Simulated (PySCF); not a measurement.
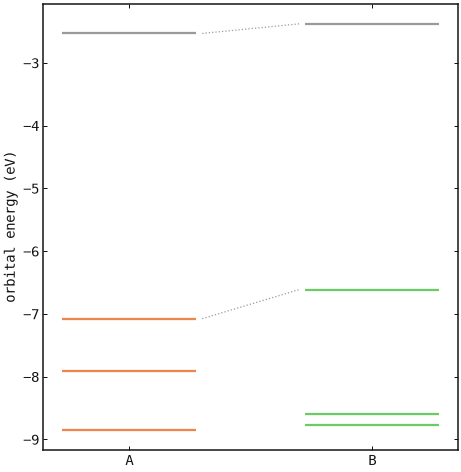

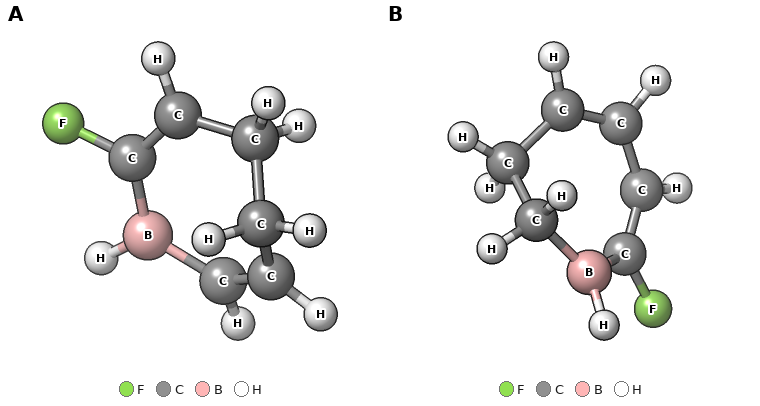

Related molecules: A is C₆H₈BF, SMILES FC1=CCCC=CB1; B is C₆H₈BF, SMILES FC1=CC=CCCB1. Frontier orbital energies, B3LYP/def2-SVPD with PySCF, at a GFN2-xTB geometry (no frequency check); drawn are at most three filled levels and, in grey, the LUMO with any level within 0.03 eV of it; dotted lines join the HOMOs and the LUMOs.

**What does the change do to the frontier levels?**

From A to B the HOMO rises by 0.46 eV and the LUMO rises by 0.15 eV, so the separation goes from 4.55 to 4.23 eV.

Caveats, for all or some of the runs: the tight-binding geometry is rougher than a DFT one and adds to the error.

Time and hardware: of two timed runs behind this (TDDFT B3LYP/def2-SVPD; inputs of 16 atoms), the shorter took 77 s of wall time and the longer 79 s, on one thread of Arm Neoverse N1. The hosts were shared with other jobs.
